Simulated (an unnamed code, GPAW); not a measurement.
# 1T-IrSTe monolayer: converging a work function, part 2 of 3

How do cutoff, mesh, smearing and the dipole layer change the work function of 1T-IrSTe monolayer?

GPAW 26.7.0 and the unnamed code; unnamed-code plane waves; layer without images along its normal, relaxation of atoms and in-plane cell (the session's first sound run).

So far. Step 2 (Relaxing the atoms): The relaxation lowered the energy of the cell by 0.0444 eV.

## 3. Plane waves, PBE

The work function is the vacuum plateau of the electrostatic potential less the Fermi level; a dipole layer lets the two faces have plateaus of their own.

This step: GPAW, PAW setups; slab in vacuum (GPAW 26.7.0).

The cell differs from the one that the last finished run ended in (c 29.363 → 18.725 Å).

run.py

```python
import json
import numpy as np
from ase import Atoms
from gpaw import GPAW, PW

slab = Atoms(
    ['Te', 'Ir', 'S'],
    positions=[
        [1.83708, 1.06064, 8.00000],
        [0.00000, 0.00000, 9.66898],
        [-0.00000, 2.12128, 10.72526]],
    cell=[[3.67416, 0.0, 0.0], [-1.83708, 3.18192, -0.0], [0.0, -0.0, 18.7253]],
    pbc=[True, True, False],
    magmoms=[0.0, 1.0, 0.0])

slab.calc = GPAW(mode=PW(400), xc='PBE', kpts={'size': (9, 9, 1), 'gamma': True},
                 occupations={'name': 'fermi-dirac', 'width': 0.05}, nbands='160%',
                 convergence={'density': 1e-05}, maxiter=200,
                 poissonsolver={'dipolelayer': 'xy'},
                 symmetry={'tolerance': 1e-3}, txt='slab.txt')
result = {}
energy = slab.get_potential_energy()
fermi = slab.calc.get_fermi_level()
v = slab.calc.get_electrostatic_potential().mean((0, 1)) - fermi
n = slab.calc.get_pseudo_density().mean((0, 1))
L = slab.cell[2, 2]
z = np.arange(len(v)) * L / len(v)
low, high = slab.positions[:, 2].min(), slab.positions[:, 2].max()
below, above = np.interp([low - 5.8, high + 5.8], z, v)
slopes = [np.interp(x, z, np.gradient(v, z)) for x in (low - 5.8, high + 5.8)]
eps = np.array([[slab.calc.get_eigenvalues(k, s) for k in range(len(slab.calc.get_ibz_k_points()))]
                for s in range(slab.calc.get_number_of_spins())]) - fermi
top, bottom = eps[eps < 0].max(), eps[eps > 0].min()
dipole = slab.get_dipole_moment()[2]
print(f'energy {energy:.4f} eV, Fermi level {fermi:.4f} eV, dipole {dipole:.5f} e A')
print(f'potential 5.8 A off the faces, from the Fermi level: lower {below:.4f} eV, upper {above:.4f} eV')
print(f'slope of the potential there: lower {slopes[0]:.5f}, upper {slopes[1]:.5f} eV/A')
print(f'nearest levels on the mesh: {top:.4f} and {bottom:.4f} eV')
print('magnetic moment', round(slab.get_magnetic_moment(), 3))
result.update(energy=energy, fermi=fermi, dipole=dipole, below=below, above=above, slopes=slopes, edges=[top, bottom],
              z=z.tolist(), v=v.tolist(), n=n.tolist(), positions=slab.positions.tolist(),
              forces=slab.get_forces(apply_constraint=False).tolist(), moments=slab.get_magnetic_moments().tolist())
json.dump(result, open('result.json', 'w'))
```

Command:

```bash
$ OMP_NUM_THREADS=1 OPENBLAS_NUM_THREADS=1 python run.py
```

The program printed:

```text
energy -17.0827 eV, Fermi level -1.1231 eV, dipole -0.05155 e A
potential 5.8 A off the faces, from the Fermi level: lower 4.5358 eV, upper 5.3301 eV
slope of the potential there: lower -0.00001, upper -0.00008 eV/A
nearest levels on the mesh: -0.0442 and 0.0671 eV
magnetic moment 0.0
```

Hardware: 1 thread of Intel Xeon Platinum 8488C (Sapphire Rapids), shared host.

Numbers from this step:

* dipole along the normal: -0.05155 e·Å
* levels nearest the Fermi level on the mesh: -0.04418, 0.06715 eV from the Fermi level
* upper work function: 5.330 eV
* lower work function: 4.536 eV
* sum of the site moments: 0 μB

Electrostatic potential energy of an electron (without an applied field's), less the Fermi level, planar mean against z:

```csv
z (Å),"electrostatic potential energy of an electron (without an applied field's), less the Fermi level, planar mean (eV)"
0,4.93
1,4.54
2,4.54
3,4.54
4,4.54
5,4.52
6,4.29
7,0.716
8,-19.3
9,-6.02
10,-13.6
11,-8.55
12,4.62
13,5.30
14,5.33
15,5.33
16,5.33
17,5.33
18,5.33
```

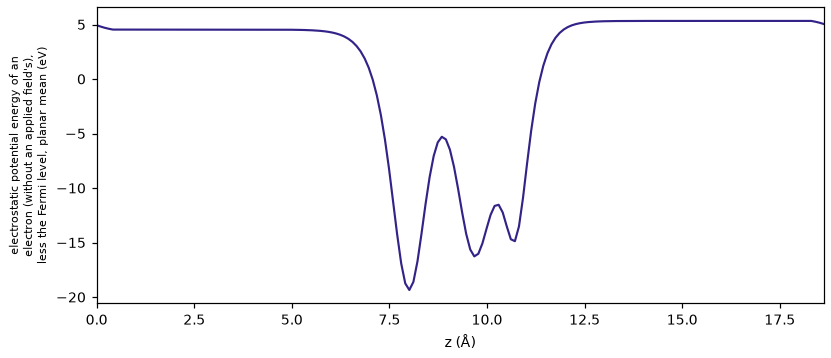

Electrostatic potential energy of an electron (without an applied field's), less the Fermi level, planar mean, plotted against z.

The pseudo valence density, planar mean by z:

```
z (Å)  pseudo valence density, planar mean (e/Å³)
    4                                      4.6e-5
    6                                      0.0105
    8                                       0.122
   10                                       0.972
   12                                      0.0420
   14                                      7.2e-5
```

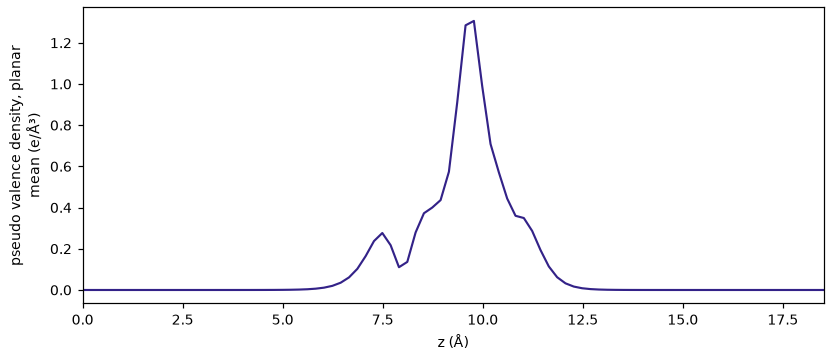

Pseudo valence density, planar mean against z.

Force by atom:

```
atom  x (eV/Å)  y (eV/Å)  z (eV/Å)   size
 Te1     0.000     0.000     0.098  0.098
 Ir2     0.000     0.000    -0.112  0.112
  S3     0.000     0.000     0.014  0.014
```

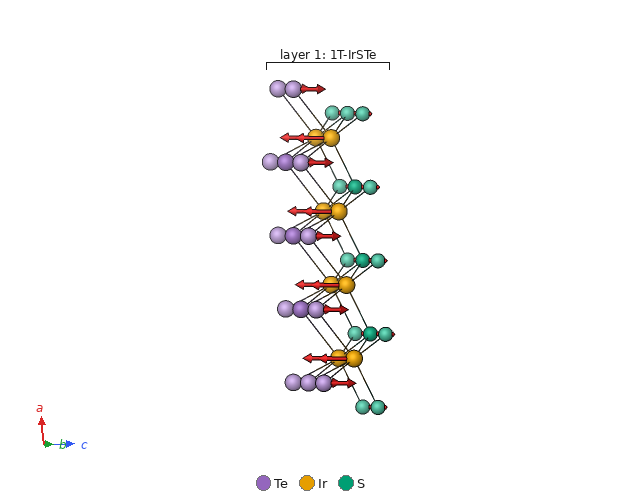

Force as arrows, the longest 0.112 eV/Å. 3×1×1 cells are drawn. Some periodic images of atoms are drawn too.

The potential is flat to 7.6e-5 eV/Å where it is read, so the vacuum is wide enough. The geometry is the other program's minimum; here the largest force on a free atom is 0.11 eV/Å.

## 4. Cutoff 200

The cutoff limits how sharply the smooth valence waves can vary, which tells mostly near the atoms.

run.py: that of step 3 with these lines changed.

```diff
@@ -15,3 +15,3 @@
 
-slab.calc = GPAW(mode=PW(400), xc='PBE', kpts={'size': (9, 9, 1), 'gamma': True},
+slab.calc = GPAW(mode=PW(200), xc='PBE', kpts={'size': (9, 9, 1), 'gamma': True},
                  occupations={'name': 'fermi-dirac', 'width': 0.05}, nbands='160%',
```

The program printed:

```text
energy -16.3545 eV, Fermi level -1.1068 eV, dipole -0.05141 e A
potential 5.8 A off the faces, from the Fermi level: lower 4.5242 eV, upper 5.3232 eV
slope of the potential there: lower 0.00058, upper 0.00109 eV/A
nearest levels on the mesh: -0.0409 and 0.0552 eV
magnetic moment 0.0
```

Hardware: 1 thread.

The run finished. A setting was moved off its sound value on purpose, so it serves as a test and not as the result.

The fault put into the input: a cutoff under that of the base run: the energy of the cell lies 0.73 eV from the base value (ecut = 200).

Side by side:

```
                     quantity   this run  sound run  difference
dipole along the normal (e·Å)  -0.051406  -0.051546      1.4e-4
     upper work function (eV)     5.3232     5.3301    -0.00693
     lower work function (eV)     4.5242     4.5358     -0.0116
 sum of the site moments (μB)   3.333e-5   1.224e-5      2.1e-5
```

## 5. Cutoff 300

The cutoff limits how sharply the smooth valence waves can vary, which tells mostly near the atoms.

run.py: that of step 4 with these lines changed.

```diff
@@ -15,3 +15,3 @@
 
-slab.calc = GPAW(mode=PW(200), xc='PBE', kpts={'size': (9, 9, 1), 'gamma': True},
+slab.calc = GPAW(mode=PW(300), xc='PBE', kpts={'size': (9, 9, 1), 'gamma': True},
                  occupations={'name': 'fermi-dirac', 'width': 0.05}, nbands='160%',
```

The program printed:

```text
energy -16.8698 eV, Fermi level -1.1186 eV, dipole -0.05163 e A
potential 5.8 A off the faces, from the Fermi level: lower 4.5327 eV, upper 5.3282 eV
slope of the potential there: lower 0.00002, upper 0.00008 eV/A
nearest levels on the mesh: -0.0443 and 0.0655 eV
magnetic moment 0.0
```

The run finished. A setting was moved off its sound value on purpose, so it serves as a test and not as the result.

The fault put into the input: a cutoff under that of the base run: the energy of the cell lies 0.21 eV from the base value (ecut = 300).

Side by side:

| quantity | this run | sound run | difference |
| --- | --- | --- | --- |
| dipole along the normal (e·Å) | -0.051628 | -0.051546 | -8.2e-5 |
| upper work function (eV) | 5.3282 | 5.3301 | -0.00194 |
| lower work function (eV) | 4.5327 | 4.5358 | -0.00315 |
| sum of the site moments (μB) | 1.417e-5 | 1.224e-5 | 1.9e-6 |

## 6. Cutoff 700: ecut = 700

The cutoff limits how sharply the smooth valence waves can vary, which tells mostly near the atoms.

run.py: that of step 5 with these lines changed.

```diff
@@ -15,3 +15,3 @@
 
-slab.calc = GPAW(mode=PW(300), xc='PBE', kpts={'size': (9, 9, 1), 'gamma': True},
+slab.calc = GPAW(mode=PW(700), xc='PBE', kpts={'size': (9, 9, 1), 'gamma': True},
                  occupations={'name': 'fermi-dirac', 'width': 0.05}, nbands='160%',
```

The program printed:

```text
energy -17.1518 eV, Fermi level -1.1230 eV, dipole -0.05141 e A
potential 5.8 A off the faces, from the Fermi level: lower 4.5366 eV, upper 5.3280 eV
slope of the potential there: lower 0.00012, upper 0.00004 eV/A
nearest levels on the mesh: -0.0442 and 0.0668 eV
magnetic moment 0.0
```

Numbers from this step:

| Item | Value |
| --- | --- |
| dipole along the normal | -0.05141 e·Å |
| levels nearest the Fermi level on the mesh | -0.04424, 0.06682 eV from the Fermi level |
| upper work function | 5.328 eV |
| lower work function | 4.537 eV |

Table of electrostatic potential energy of an electron (without an applied field's), less the Fermi level, planar mean by z:

| z (Å) | electrostatic potential energy of an electron (without an applied field's), less the Fermi level, planar mean (eV) |
| --- | --- |
| 0 | 4.93 |
| 1 | 4.54 |
| 2 | 4.54 |
| 3 | 4.54 |
| 4 | 4.54 |
| 5 | 4.52 |
| 6 | 4.29 |
| 7 | 0.731 |
| 8 | -19.2 |
| 9 | -5.98 |
| 10 | -13.6 |
| 11 | -8.56 |
| 12 | 4.62 |
| 13 | 5.30 |
| 14 | 5.33 |
| 15 | 5.33 |
| 16 | 5.33 |
| 17 | 5.33 |
| 18 | 5.33 |

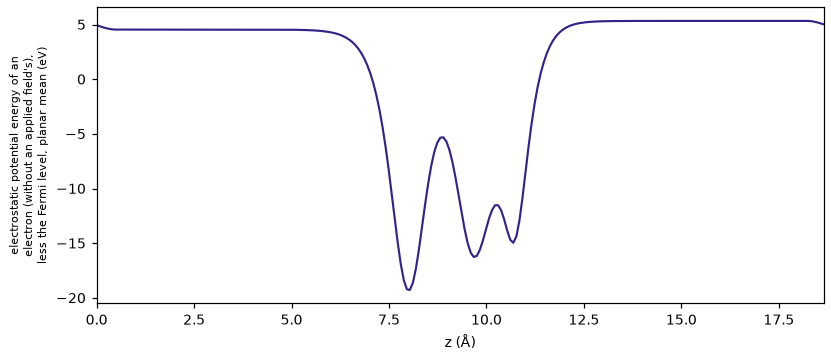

Electrostatic potential energy of an electron (without an applied field's), less the Fermi level, planar mean against z.

Pseudo valence density, planar mean against z:

| z (Å) | pseudo valence density, planar mean (e/Å³) |
| --- | --- |
| 4 | 4.5e-5 |
| 5 | 6.6e-4 |
| 6 | 0.0106 |
| 7 | 0.141 |
| 8 | 0.109 |
| 9 | 0.464 |
| 10 | 0.970 |
| 11 | 0.348 |
| 12 | 0.0405 |
| 13 | 0.00165 |
| 14 | 7.1e-5 |

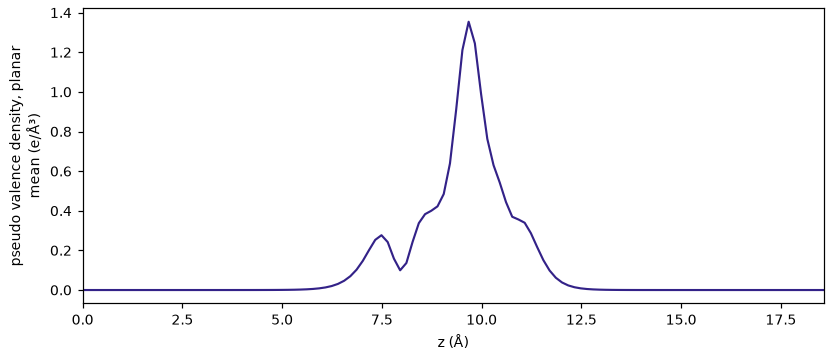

Pseudo valence density, planar mean, plotted against z.

Force by atom:

| atom | x (eV/Å) | y (eV/Å) | z (eV/Å) | size |
| --- | --- | --- | --- | --- |
| Te1 | 0.000 | 0.000 | 0.104 | 0.104 |
| Ir2 | 0.000 | 0.000 | -0.114 | 0.114 |
| S3 | 0.000 | 0.000 | 0.010 | 0.010 |

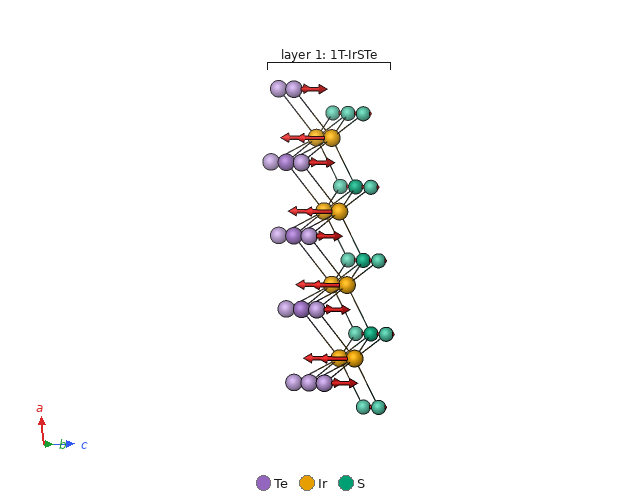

Force as arrows, the longest 0.114 eV/Å. 3×1×1 cells are drawn. Some periodic images of atoms are drawn too.

The upper face's work function is 5.328 eV, against 5.330 eV in the first plane-wave PBE run at this geometry.

## 7. K mesh 3×3

The mesh in the plane samples the bands: a metal's Fermi level needs it dense, and band edges must lie on it.

run.py: that of step 6 with these lines changed.

```diff
@@ -15,3 +15,3 @@
 
-slab.calc = GPAW(mode=PW(700), xc='PBE', kpts={'size': (9, 9, 1), 'gamma': True},
+slab.calc = GPAW(mode=PW(400), xc='PBE', kpts={'size': (3, 3, 1), 'gamma': True},
                  occupations={'name': 'fermi-dirac', 'width': 0.05}, nbands='160%',
```

The program printed:

```text
energy -16.7870 eV, Fermi level -1.4019 eV, dipole -0.06489 e A
potential 5.8 A off the faces, from the Fermi level: lower 4.7118 eV, upper 5.7127 eV
slope of the potential there: lower -0.00002, upper -0.00009 eV/A
nearest levels on the mesh: -0.0221 and 0.0380 eV
magnetic moment 0.493
```

The run finished with changed settings (kpts = [3, 3]); it serves as a test.

The two runs compared:

```csv
quantity,this run,sound run,difference
dipole along the normal (e·Å),-0.064892,-0.051546,-0.0133
upper work function (eV),5.7127,5.3301,0.383
lower work function (eV),4.7118,4.5358,0.176
sum of the site moments (μB),0.37376,1.224e-5,0.374
```

The two runs differ clearly in the sum of the site moments: 0.374 μB against 1.2e-5 μB.

## 8. K mesh 5×5

The mesh in the plane samples the bands: a metal's Fermi level needs it dense, and band edges must lie on it.

run.py: that of step 7 with these lines changed.

```diff
@@ -15,3 +15,3 @@
 
-slab.calc = GPAW(mode=PW(400), xc='PBE', kpts={'size': (3, 3, 1), 'gamma': True},
+slab.calc = GPAW(mode=PW(400), xc='PBE', kpts={'size': (5, 5, 1), 'gamma': True},
                  occupations={'name': 'fermi-dirac', 'width': 0.05}, nbands='160%',
```

The program printed:

```text
energy -17.0347 eV, Fermi level -1.0573 eV, dipole -0.05478 e A
potential 5.8 A off the faces, from the Fermi level: lower 4.4427 eV, upper 5.2871 eV
slope of the potential there: lower -0.00001, upper -0.00008 eV/A
nearest levels on the mesh: -0.0325 and 0.0115 eV
magnetic moment -0.0
```

The run finished with changed settings (kpts = [5, 5]); it serves as a test.

The two runs compared:

```
                     quantity   this run  sound run  difference
dipole along the normal (e·Å)  -0.054779  -0.051546    -0.00323
     upper work function (eV)     5.2871     5.3301     -0.0430
     lower work function (eV)     4.4427     4.5358     -0.0931
 sum of the site moments (μB)  -1.216e-5   1.224e-5     -2.4e-5
```

One result that differs is the dipole along the normal, -0.0548 e·Å against -0.0515 e·Å.

## 9. K mesh 14×14: kpts = [14, 14]

The mesh in the plane samples the bands: a metal's Fermi level needs it dense, and band edges must lie on it.

run.py: that of step 8 with these lines changed.

```diff
@@ -15,3 +15,3 @@
 
-slab.calc = GPAW(mode=PW(400), xc='PBE', kpts={'size': (5, 5, 1), 'gamma': True},
+slab.calc = GPAW(mode=PW(400), xc='PBE', kpts={'size': (14, 14, 1), 'gamma': True},
                  occupations={'name': 'fermi-dirac', 'width': 0.05}, nbands='160%',
```

The program printed:

```text
energy -17.0880 eV, Fermi level -1.1555 eV, dipole -0.05235 e A
potential 5.8 A off the faces, from the Fermi level: lower 4.5655 eV, upper 5.3722 eV
slope of the potential there: lower -0.00001, upper -0.00008 eV/A
nearest levels on the mesh: -0.0204 and 0.0022 eV
magnetic moment 0.0
```

This step gave:

* dipole along the normal: -0.05235 e·Å
* levels nearest the Fermi level on the mesh: -0.02041, 0.002180 eV from the Fermi level
* upper work function: 5.372 eV
* lower work function: 4.566 eV

The upper face's work function is 5.372 eV, against 5.330 eV in the first plane-wave PBE run at this geometry.

[end of part 2 of 3]

[Logs are printed without paths, hosts, clocks, repeated set-up lines and the standing remarks that a program may print on its own settings, such as how far it seeks lower states.]

[Hosts, paths, dates, database ids (printed as entryN), source tags and the programs' standing remarks are cut or masked in the printed files.]
